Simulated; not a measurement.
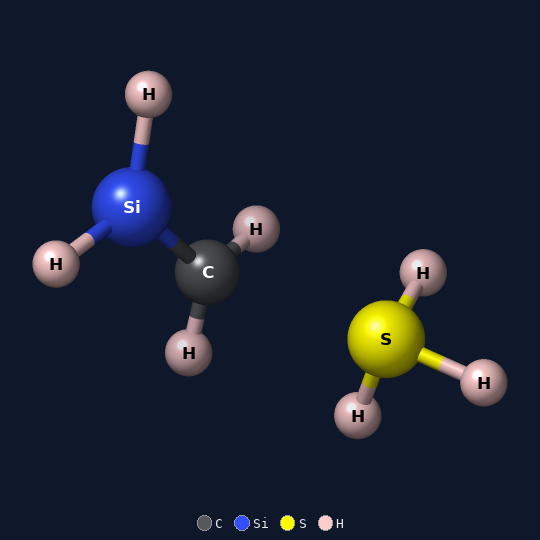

The species has charge +1 and is a spin singlet. Computed geometry: PBE0-D4/def2-TZVP optimisation. No frequency run is at hand to confirm it as a minimum. Method: RKS PBE0-D4/def2-TZVPP.

Predict the main results.

The species is CH₇SSi⁺.
- HOMO energy (Kohn–Sham orbital): −11.09 eV
- LUMO energy (Kohn–Sham orbital): −6.00 eV
- HOMO–LUMO gap: 5.09 eV
- dispersion correction: −13.5 kJ/mol

The PBE0-D4/def2-TZVPP run behind this (10 atoms in its input) needed 6 s (wall time) on 2 threads of Arm Neoverse N1. The host was shared with other jobs. The program was a development build.
